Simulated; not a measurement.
CH₄BFO: molecular dynamics (part 1 of 3)

- system: CH₄BFO
- method: RKS B3LYP/6-31G*

It belongs to a series of runs on one base structure; here: dynamics from the start.

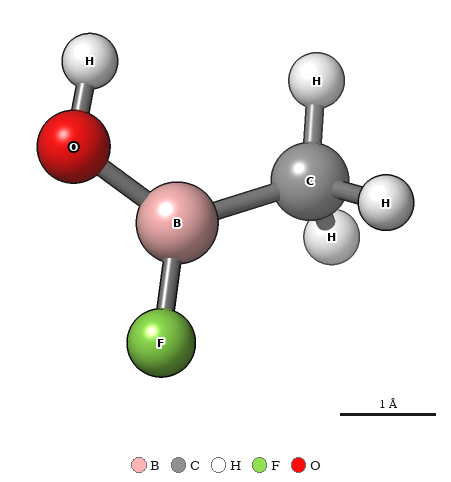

Figure 1. The structure as given in the input (ball-and-stick view, seen at a tilt). Bond lengths as drawn: B–C 1.58 Å, B–F 1.34 Å, B–O 1.36 Å, C–H 1.10 Å and H–O 0.97 Å.

### Input file
```yaml
crystal:
  periodic: [false, false, false]
  atoms:
    - { symbol: B, position_ang: [0.004548, -0.064171, -0.015209] }
    - { symbol: C, position_ang: [-0.027724, -0.042441, 1.562076] }
    - { symbol: H, position_ang: [-0.989498, -0.33048, 2.000662] }
    - { symbol: H, position_ang: [0.741719, -0.711343, 1.967572] }
    - { symbol: H, position_ang: [0.220038, 0.961914, 1.92955] }
    - { symbol: F, position_ang: [1.150197, 0.212589, -0.646626] }
    - { symbol: O, position_ang: [-1.052661, -0.34016, -0.82542] }
    - { symbol: H, position_ang: [-1.85542, -0.532608, -0.322605] }
basis:
  gaussian: { orbitals: "6-31G*" }
hamiltonian:
  xc: b3lyp
md:
  timestep: 1.0
  n_steps: 500
  ensemble: nve
  temperature: 3000.0
  initial_velocities: maxwell_boltzmann
  seed: 165105
```

Machine: 1 thread of Arm Neoverse V2, 24 GiB of memory available, shared host.

Launched with:
```bash
dft run input.yaml --threads 1 --pin off --max-ram 2048MiB --backend cpu --events-out ev --progress --plain --runs-dir out
```

### Log
```
Engine: dft, aarch64-unknown-linux-gnu
Functional definition: B3LYP
  parameter a0 = 0.2
  parameter ax = 0.72
  parameter ac = 0.81
  exchange = (1 - a0 - ax)*slater_x + ax*b88_x + a0*exact_x
  correlation = (1 - ac)*vwn_rpa_c + ac*lyp_c
736 factors; integrals over basis functions are off by at most 3.9e-4 eV
mean field evaluation 1: about -6538.9449 eV, gradient 6.1e1 eV
mean field evaluation 2: about -6534.0214 eV, gradient 8.0e1 eV
mean field evaluation 4: about -6545.7385 eV, gradient 1.8e0 eV
mean field evaluation 8: about -6545.7392 eV, gradient 3.5e-2 eV
mean field -6545.73921505 eV, -240.5514792917 hartree, gradient 2.8e-5 eV, S^2 0.000000; 0 other end points of the search recorded, 0 dependent functions left out
the calculation of the forces begins
reference -6545.73937343 eV, -240.5514851121 hartree; 16, 16 occupied and 52, 52 virtual orbitals, 736 factors
md step     0: t =     0.00 fs  T =  3000.0 K  F+E_penalty+E_count = -6545.73921505 eV  E_kin = 2.326680 eV  conserved = -6543.41253507 eV  (23 SCF iters)
these checks for a lower state are left out or cut short: starts, cluster_reference, orbital_swaps, neighbouring_geometries, increment
736 factors; integrals over basis functions are off by at most 4.4e-4 eV
mean field evaluation 16: about -6545.5620 eV, gradient 7.0e-2 eV
mean field -6545.55833253 eV, -240.5448319816 hartree, gradient 6.5e-6 eV, S^2 0.000000; 0 other end points of the search recorded, 0 dependent functions left out
the calculation of the forces begins
reference -6545.55849435 eV, -240.5448379283 hartree; 16, 16 occupied and 52, 52 virtual orbitals, 736 factors
md step     1: t =     1.00 fs  T =  2789.3 K  F+E_penalty+E_count = -6545.55833253 eV  E_kin = 2.163265 eV  conserved = -6543.39506755 eV  (27 SCF iters)
[... from here on the SCF iterations and repeated set-up lines of each step are left out, up to the last step ...]
md step     2: t =     2.00 fs  T =  2362.7 K  F+E_penalty+E_count = -6545.21172170 eV  E_kin = 1.832411 eV  conserved = -6543.37931098 eV  (24 SCF iters)
md step     3: t =     3.00 fs  T =  2023.8 K  F+E_penalty+E_count = -6544.94296834 eV  E_kin = 1.569546 eV  conserved = -6543.37342224 eV  (25 SCF iters)
md step     4: t =     4.00 fs  T =  1887.2 K  F+E_penalty+E_count = -6544.84300019 eV  E_kin = 1.463663 eV  conserved = -6543.37933762 eV  (24 SCF iters)
md step     5: t =     5.00 fs  T =  1822.6 K  F+E_penalty+E_count = -6544.81103994 eV  E_kin = 1.413556 eV  conserved = -6543.39748348 eV  (27 SCF iters)
md step     6: t =     6.00 fs  T =  1551.6 K  F+E_penalty+E_count = -6544.59994642 eV  E_kin = 1.203336 eV  conserved = -6543.39661061 eV  (27 SCF iters)
md step     7: t =     7.00 fs  T =  1215.8 K  F+E_penalty+E_count = -6544.30115274 eV  E_kin = 0.942925 eV  conserved = -6543.35822777 eV  (25 SCF iters)
md step     8: t =     8.00 fs  T =  1238.7 K  F+E_penalty+E_count = -6544.35186296 eV  E_kin = 0.960670 eV  conserved = -6543.39119313 eV  (24 SCF iters)
md step     9: t =     9.00 fs  T =  1277.5 K  F+E_penalty+E_count = -6544.38814096 eV  E_kin = 0.990764 eV  conserved = -6543.39737705 eV  (24 SCF iters)
md step    10: t =    10.00 fs  T =  1108.1 K  F+E_penalty+E_count = -6544.24259591 eV  E_kin = 0.859434 eV  conserved = -6543.38316196 eV  (24 SCF iters)
md step    11: t =    11.00 fs  T =   927.2 K  F+E_penalty+E_count = -6544.09631022 eV  E_kin = 0.719113 eV  conserved = -6543.37719720 eV  (24 SCF iters)
md step    12: t =    12.00 fs  T =   867.3 K  F+E_penalty+E_count = -6544.05013246 eV  E_kin = 0.672624 eV  conserved = -6543.37750871 eV  (24 SCF iters)
md step    13: t =    13.00 fs  T =   918.3 K  F+E_penalty+E_count = -6544.09734271 eV  E_kin = 0.712187 eV  conserved = -6543.38515597 eV  (24 SCF iters)
md step    14: t =    14.00 fs  T =   924.0 K  F+E_penalty+E_count = -6544.11545062 eV  E_kin = 0.716600 eV  conserved = -6543.39885110 eV  (25 SCF iters)
md step    15: t =    15.00 fs  T =   721.2 K  F+E_penalty+E_count = -6543.94469087 eV  E_kin = 0.559362 eV  conserved = -6543.38532931 eV  (25 SCF iters)
md step    16: t =    16.00 fs  T =   606.5 K  F+E_penalty+E_count = -6543.83161793 eV  E_kin = 0.470358 eV  conserved = -6543.36126030 eV  (24 SCF iters)
md step    17: t =    17.00 fs  T =   834.2 K  F+E_penalty+E_count = -6544.04429807 eV  E_kin = 0.647008 eV  conserved = -6543.39728966 eV  (27 SCF iters)
md step    18: t =    18.00 fs  T =   965.4 K  F+E_penalty+E_count = -6544.14460359 eV  E_kin = 0.748746 eV  conserved = -6543.39585749 eV  (24 SCF iters)
md step    19: t =    19.00 fs  T =   898.1 K  F+E_penalty+E_count = -6544.07497902 eV  E_kin = 0.696555 eV  conserved = -6543.37842353 eV  (25 SCF iters)
md step    20: t =    20.00 fs  T =   904.8 K  F+E_penalty+E_count = -6544.07308181 eV  E_kin = 0.701759 eV  conserved = -6543.37132253 eV  (25 SCF iters)
md step    21: t =    21.00 fs  T =  1130.3 K  F+E_penalty+E_count = -6544.25270054 eV  E_kin = 0.876633 eV  conserved = -6543.37606788 eV  (25 SCF iters)
md step    22: t =    22.00 fs  T =  1490.8 K  F+E_penalty+E_count = -6544.54448175 eV  E_kin = 1.156213 eV  conserved = -6543.38826910 eV  (25 SCF iters)
md step    23: t =    23.00 fs  T =  1752.5 K  F+E_penalty+E_count = -6544.76088361 eV  E_kin = 1.359165 eV  conserved = -6543.40171812 eV  (25 SCF iters)
md step    24: t =    24.00 fs  T =  1746.2 K  F+E_penalty+E_count = -6544.74140919 eV  E_kin = 1.354319 eV  conserved = -6543.38708988 eV  (27 SCF iters)
md step    25: t =    25.00 fs  T =  1778.8 K  F+E_penalty+E_count = -6544.74234955 eV  E_kin = 1.379556 eV  conserved = -6543.36279395 eV  (27 SCF iters)
md step    26: t =    26.00 fs  T =  2113.8 K  F+E_penalty+E_count = -6545.03693990 eV  E_kin = 1.639386 eV  conserved = -6543.39755367 eV  (26 SCF iters)
md step    27: t =    27.00 fs  T =  2333.2 K  F+E_penalty+E_count = -6545.20987191 eV  E_kin = 1.809547 eV  conserved = -6543.40032463 eV  (27 SCF iters)
md step    28: t =    28.00 fs  T =  2280.9 K  F+E_penalty+E_count = -6545.15684134 eV  E_kin = 1.769010 eV  conserved = -6543.38783176 eV  (27 SCF iters)
md step    29: t =    29.00 fs  T =  2151.8 K  F+E_penalty+E_count = -6545.04910193 eV  E_kin = 1.668831 eV  conserved = -6543.38027140 eV  (24 SCF iters)
md step    30: t =    30.00 fs  T =  2107.7 K  F+E_penalty+E_count = -6545.01211793 eV  E_kin = 1.634629 eV  conserved = -6543.37748897 eV  (24 SCF iters)
md step    31: t =    31.00 fs  T =  2189.2 K  F+E_penalty+E_count = -6545.08308327 eV  E_kin = 1.697821 eV  conserved = -6543.38526180 eV  (24 SCF iters)
md step    32: t =    32.00 fs  T =  2225.2 K  F+E_penalty+E_count = -6545.13166228 eV  E_kin = 1.725792 eV  conserved = -6543.40587035 eV  (26 SCF iters)
md step    33: t =    33.00 fs  T =  1931.4 K  F+E_penalty+E_count = -6544.89474084 eV  E_kin = 1.497879 eV  conserved = -6543.39686164 eV  (25 SCF iters)
md step    34: t =    34.00 fs  T =  1558.7 K  F+E_penalty+E_count = -6544.56941103 eV  E_kin = 1.208879 eV  conserved = -6543.36053195 eV  (23 SCF iters)
md step    35: t =    35.00 fs  T =  1497.6 K  F+E_penalty+E_count = -6544.55886697 eV  E_kin = 1.161515 eV  conserved = -6543.39735166 eV  (23 SCF iters)
md step    36: t =    36.00 fs  T =  1389.0 K  F+E_penalty+E_count = -6544.46779533 eV  E_kin = 1.077267 eV  conserved = -6543.39052806 eV  (27 SCF iters)
md step    37: t =    37.00 fs  T =  1212.3 K  F+E_penalty+E_count = -6544.31395005 eV  E_kin = 0.940230 eV  conserved = -6543.37372044 eV  (23 SCF iters)
md step    38: t =    38.00 fs  T =  1238.6 K  F+E_penalty+E_count = -6544.33349124 eV  E_kin = 0.960619 eV  conserved = -6543.37287247 eV  (24 SCF iters)
md step    39: t =    39.00 fs  T =  1500.5 K  F+E_penalty+E_count = -6544.54699375 eV  E_kin = 1.163698 eV  conserved = -6543.38329544 eV  (25 SCF iters)
md step    40: t =    40.00 fs  T =  1789.6 K  F+E_penalty+E_count = -6544.78748254 eV  E_kin = 1.387960 eV  conserved = -6543.39952258 eV  (24 SCF iters)
md step    41: t =    41.00 fs  T =  1819.4 K  F+E_penalty+E_count = -6544.81316039 eV  E_kin = 1.411027 eV  conserved = -6543.40213319 eV  (24 SCF iters)
md step    42: t =    42.00 fs  T =  1645.2 K  F+E_penalty+E_count = -6544.64182731 eV  E_kin = 1.275986 eV  conserved = -6543.36584145 eV  (24 SCF iters)
md step    43: t =    43.00 fs  T =  1712.3 K  F+E_penalty+E_count = -6544.71313987 eV  E_kin = 1.328029 eV  conserved = -6543.38511125 eV  (23 SCF iters)
md step    44: t =    44.00 fs  T =  1815.7 K  F+E_penalty+E_count = -6544.81409063 eV  E_kin = 1.408150 eV  conserved = -6543.40594107 eV  (27 SCF iters)
md step    45: t =    45.00 fs  T =  1598.8 K  F+E_penalty+E_count = -6544.62960573 eV  E_kin = 1.239928 eV  conserved = -6543.38967804 eV  (27 SCF iters)
md step    46: t =    46.00 fs  T =  1260.0 K  F+E_penalty+E_count = -6544.35278925 eV  E_kin = 0.977229 eV  conserved = -6543.37556022 eV  (25 SCF iters)
md step    47: t =    47.00 fs  T =  1071.3 K  F+E_penalty+E_count = -6544.20246165 eV  E_kin = 0.830855 eV  conserved = -6543.37160696 eV  (25 SCF iters)
md step    48: t =    48.00 fs  T =  1115.3 K  F+E_penalty+E_count = -6544.24295256 eV  E_kin = 0.865006 eV  conserved = -6543.37794633 eV  (24 SCF iters)
md step    49: t =    49.00 fs  T =  1256.5 K  F+E_penalty+E_count = -6544.36913286 eV  E_kin = 0.974506 eV  conserved = -6543.39462706 eV  (24 SCF iters)
md step    50: t =    50.00 fs  T =  1206.5 K  F+E_penalty+E_count = -6544.33846251 eV  E_kin = 0.935715 eV  conserved = -6543.40274729 eV  (24 SCF iters)
md step    51: t =    51.00 fs  T =   947.7 K  F+E_penalty+E_count = -6544.10298280 eV  E_kin = 0.735010 eV  conserved = -6543.36797268 eV  (28 SCF iters)
md step    52: t =    52.00 fs  T =   948.0 K  F+E_penalty+E_count = -6544.11100698 eV  E_kin = 0.735226 eV  conserved = -6543.37578084 eV  (27 SCF iters)
md step    53: t =    53.00 fs  T =  1148.3 K  F+E_penalty+E_count = -6544.28804962 eV  E_kin = 0.890561 eV  conserved = -6543.39748879 eV  (26 SCF iters)
md step    54: t =    54.00 fs  T =  1180.0 K  F+E_penalty+E_count = -6544.30419820 eV  E_kin = 0.915156 eV  conserved = -6543.38904217 eV  (26 SCF iters)
md step    55: t =    55.00 fs  T =  1098.7 K  F+E_penalty+E_count = -6544.23193191 eV  E_kin = 0.852070 eV  conserved = -6543.37986233 eV  (25 SCF iters)
md step    56: t =    56.00 fs  T =  1078.4 K  F+E_penalty+E_count = -6544.21183497 eV  E_kin = 0.836394 eV  conserved = -6543.37544058 eV  (26 SCF iters)
md step    57: t =    57.00 fs  T =  1209.6 K  F+E_penalty+E_count = -6544.31552129 eV  E_kin = 0.938141 eV  conserved = -6543.37737979 eV  (24 SCF iters)
md step    58: t =    58.00 fs  T =  1444.3 K  F+E_penalty+E_count = -6544.50887584 eV  E_kin = 1.120112 eV  conserved = -6543.38876422 eV  (24 SCF iters)
md step    59: t =    59.00 fs  T =  1590.4 K  F+E_penalty+E_count = -6544.62991793 eV  E_kin = 1.233417 eV  conserved = -6543.39650132 eV  (27 SCF iters)
md step    60: t =    60.00 fs  T =  1618.5 K  F+E_penalty+E_count = -6544.62556100 eV  E_kin = 1.255261 eV  conserved = -6543.37030042 eV  (24 SCF iters)
md step    61: t =    61.00 fs  T =  1848.8 K  F+E_penalty+E_count = -6544.81661514 eV  E_kin = 1.433875 eV  conserved = -6543.38274036 eV  (26 SCF iters)
md step    62: t =    62.00 fs  T =  2131.9 K  F+E_penalty+E_count = -6545.05632922 eV  E_kin = 1.653407 eV  conserved = -6543.40292263 eV  (27 SCF iters)
md step    63: t =    63.00 fs  T =  2153.2 K  F+E_penalty+E_count = -6545.05766462 eV  E_kin = 1.669909 eV  conserved = -6543.38775515 eV  (27 SCF iters)
md step    64: t =    64.00 fs  T =  2084.6 K  F+E_penalty+E_count = -6544.99366529 eV  E_kin = 1.616705 eV  conserved = -6543.37696028 eV  (24 SCF iters)
md step    65: t =    65.00 fs  T =  2133.7 K  F+E_penalty+E_count = -6545.03179815 eV  E_kin = 1.654833 eV  conserved = -6543.37696541 eV  (24 SCF iters)
md step    66: t =    66.00 fs  T =  2314.2 K  F+E_penalty+E_count = -6545.17911126 eV  E_kin = 1.794832 eV  conserved = -6543.38427901 eV  (24 SCF iters)
md step    67: t =    67.00 fs  T =  2474.3 K  F+E_penalty+E_count = -6545.31815371 eV  E_kin = 1.918940 eV  conserved = -6543.39921403 eV  (27 SCF iters)
md step    68: t =    68.00 fs  T =  2374.3 K  F+E_penalty+E_count = -6545.24268140 eV  E_kin = 1.841427 eV  conserved = -6543.40125429 eV  (27 SCF iters)
md step    69: t =    69.00 fs  T =  2118.3 K  F+E_penalty+E_count = -6545.00594692 eV  E_kin = 1.642849 eV  conserved = -6543.36309774 eV  (27 SCF iters)
md step    70: t =    70.00 fs  T =  2166.7 K  F+E_penalty+E_count = -6545.06890715 eV  E_kin = 1.680369 eV  conserved = -6543.38853826 eV  (24 SCF iters)
md step    71: t =    71.00 fs  T =  2251.9 K  F+E_penalty+E_count = -6545.15158860 eV  E_kin = 1.746488 eV  conserved = -6543.40510047 eV  (27 SCF iters)
md step    72: t =    72.00 fs  T =  2033.8 K  F+E_penalty+E_count = -6544.96722998 eV  E_kin = 1.577329 eV  conserved = -6543.38990076 eV  (24 SCF iters)
md step    73: t =    73.00 fs  T =  1701.5 K  F+E_penalty+E_count = -6544.69713967 eV  E_kin = 1.319624 eV  conserved = -6543.37751547 eV  (25 SCF iters)
md step    74: t =    74.00 fs  T =  1494.9 K  F+E_penalty+E_count = -6544.53247195 eV  E_kin = 1.159355 eV  conserved = -6543.37311656 eV  (24 SCF iters)
md step    75: t =    75.00 fs  T =  1486.9 K  F+E_penalty+E_count = -6544.53434718 eV  E_kin = 1.153176 eV  conserved = -6543.38117118 eV  (24 SCF iters)
md step    76: t =    76.00 fs  T =  1512.2 K  F+E_penalty+E_count = -6544.57266518 eV  E_kin = 1.172779 eV  conserved = -6543.39988623 eV  (25 SCF iters)
md step    77: t =    77.00 fs  T =  1311.5 K  F+E_penalty+E_count = -6544.40988225 eV  E_kin = 1.017110 eV  conserved = -6543.39277237 eV  (24 SCF iters)
md step    78: t =    78.00 fs  T =  1106.0 K  F+E_penalty+E_count = -6544.21969062 eV  E_kin = 0.857796 eV  conserved = -6543.36189428 eV  (24 SCF iters)
md step    79: t =    79.00 fs  T =  1236.3 K  F+E_penalty+E_count = -6544.35507686 eV  E_kin = 0.958808 eV  conserved = -6543.39626924 eV  (24 SCF iters)
md step    80: t =    80.00 fs  T =  1314.5 K  F+E_penalty+E_count = -6544.41615581 eV  E_kin = 1.019486 eV  conserved = -6543.39666974 eV  (24 SCF iters)
md step    81: t =    81.00 fs  T =  1202.2 K  F+E_penalty+E_count = -6544.31437594 eV  E_kin = 0.932365 eV  conserved = -6543.38201124 eV  (25 SCF iters)
md step    82: t =    82.00 fs  T =  1116.8 K  F+E_penalty+E_count = -6544.24331144 eV  E_kin = 0.866107 eV  conserved = -6543.37720479 eV  (24 SCF iters)
md step    83: t =    83.00 fs  T =  1166.6 K  F+E_penalty+E_count = -6544.28419083 eV  E_kin = 0.904754 eV  conserved = -6543.37943686 eV  (24 SCF iters)
md step    84: t =    84.00 fs  T =  1305.6 K  F+E_penalty+E_count = -6544.40053173 eV  E_kin = 1.012607 eV  conserved = -6543.38792508 eV  (24 SCF iters)
md step    85: t =    85.00 fs  T =  1364.2 K  F+E_penalty+E_count = -6544.45757919 eV  E_kin = 1.057987 eV  conserved = -6543.39959253 eV  (24 SCF iters)
md step    86: t =    86.00 fs  T =  1239.2 K  F+E_penalty+E_count = -6544.33907569 eV  E_kin = 0.961044 eV  conserved = -6543.37803205 eV  (24 SCF iters)
md step    87: t =    87.00 fs  T =  1281.0 K  F+E_penalty+E_count = -6544.36440771 eV  E_kin = 0.993479 eV  conserved = -6543.37092844 eV  (23 SCF iters)
md step    88: t =    88.00 fs  T =  1539.6 K  F+E_penalty+E_count = -6544.59931322 eV  E_kin = 1.194071 eV  conserved = -6543.40524207 eV  (25 SCF iters)
md step    89: t =    89.00 fs  T =  1558.8 K  F+E_penalty+E_count = -6544.60322706 eV  E_kin = 1.208941 eV  conserved = -6543.39428644 eV  (27 SCF iters)
md step    90: t =    90.00 fs  T =  1401.3 K  F+E_penalty+E_count = -6544.46430145 eV  E_kin = 1.086805 eV  conserved = -6543.37749633 eV  (24 SCF iters)
md step    91: t =    91.00 fs  T =  1364.6 K  F+E_penalty+E_count = -6544.43024772 eV  E_kin = 1.058350 eV  conserved = -6543.37189738 eV  (25 SCF iters)
md step    92: t =    92.00 fs  T =  1568.7 K  F+E_penalty+E_count = -6544.59350339 eV  E_kin = 1.216598 eV  conserved = -6543.37690563 eV  (25 SCF iters)
md step    93: t =    93.00 fs  T =  1906.6 K  F+E_penalty+E_count = -6544.87065094 eV  E_kin = 1.478671 eV  conserved = -6543.39197986 eV  (25 SCF iters)
md step    94: t =    94.00 fs  T =  2095.1 K  F+E_penalty+E_count = -6545.03031077 eV  E_kin = 1.624862 eV  conserved = -6543.40544845 eV  (24 SCF iters)
md step    95: t =    95.00 fs  T =  1994.4 K  F+E_penalty+E_count = -6544.92620743 eV  E_kin = 1.546764 eV  conserved = -6543.37944366 eV  (24 SCF iters)
md step    96: t =    96.00 fs  T =  2000.3 K  F+E_penalty+E_count = -6544.92174282 eV  E_kin = 1.551379 eV  conserved = -6543.37036398 eV  (27 SCF iters)
md step    97: t =    97.00 fs  T =  2223.3 K  F+E_penalty+E_count = -6545.12450190 eV  E_kin = 1.724273 eV  conserved = -6543.40022867 eV  (24 SCF iters)
md step    98: t =    98.00 fs  T =  2258.3 K  F+E_penalty+E_count = -6545.14715294 eV  E_kin = 1.751447 eV  conserved = -6543.39570575 eV  (27 SCF iters)
md step    99: t =    99.00 fs  T =  2081.6 K  F+E_penalty+E_count = -6544.99906272 eV  E_kin = 1.614440 eV  conserved = -6543.38462256 eV  (27 SCF iters)
md step   100: t =   100.00 fs  T =  1893.8 K  F+E_penalty+E_count = -6544.84643432 eV  E_kin = 1.468793 eV  conserved = -6543.37764175 eV  (24 SCF iters)
md step   101: t =   101.00 fs  T =  1837.0 K  F+E_penalty+E_count = -6544.80189083 eV  E_kin = 1.424730 eV  conserved = -6543.37716088 eV  (25 SCF iters)
md step   102: t =   102.00 fs  T =  1906.9 K  F+E_penalty+E_count = -6544.86713261 eV  E_kin = 1.478920 eV  conserved = -6543.38821213 eV  (25 SCF iters)
md step   103: t =   103.00 fs  T =  1898.5 K  F+E_penalty+E_count = -6544.87540046 eV  E_kin = 1.472381 eV  conserved = -6543.40301901 eV  (27 SCF iters)
md step   104: t =   104.00 fs  T =  1674.0 K  F+E_penalty+E_count = -6544.67639162 eV  E_kin = 1.298309 eV  conserved = -6543.37808226 eV  (27 SCF iters)
md step   105: t =   105.00 fs  T =  1603.1 K  F+E_penalty+E_count = -6544.61911220 eV  E_kin = 1.243328 eV  conserved = -6543.37578429 eV  (24 SCF iters)
md step   106: t =   106.00 fs  T =  1700.7 K  F+E_penalty+E_count = -6544.72305199 eV  E_kin = 1.319007 eV  conserved = -6543.40404526 eV  (25 SCF iters)
md step   107: t =   107.00 fs  T =  1576.3 K  F+E_penalty+E_count = -6544.60929528 eV  E_kin = 1.222492 eV  conserved = -6543.38680294 eV  (25 SCF iters)
md step   108: t =   108.00 fs  T =  1389.3 K  F+E_penalty+E_count = -6544.45077347 eV  E_kin = 1.077524 eV  conserved = -6543.37324984 eV  (25 SCF iters)
md step   109: t =   109.00 fs  T =  1383.9 K  F+E_penalty+E_count = -6544.44863147 eV  E_kin = 1.073284 eV  conserved = -6543.37534738 eV  (25 SCF iters)
md step   110: t =   110.00 fs  T =  1545.3 K  F+E_penalty+E_count = -6544.58316958 eV  E_kin = 1.198493 eV  conserved = -6543.38467651 eV  (25 SCF iters)
md step   111: t =   111.00 fs  T =  1686.7 K  F+E_penalty+E_count = -6544.70710492 eV  E_kin = 1.308143 eV  conserved = -6543.39896167 eV  (25 SCF iters)
md step   112: t =   112.00 fs  T =  1587.9 K  F+E_penalty+E_count = -6544.62776048 eV  E_kin = 1.231476 eV  conserved = -6543.39628446 eV  (25 SCF iters)
md step   113: t =   113.00 fs  T =  1437.4 K  F+E_penalty+E_count = -6544.47205679 eV  E_kin = 1.114810 eV  conserved = -6543.35724723 eV  (24 SCF iters)
```

The B3LYP/6-31G* dynamics run behind this (8 atoms in its input) took 14 min of wall time on one thread of Arm Neoverse V2. The machine was shared with other jobs. The program was a development build.
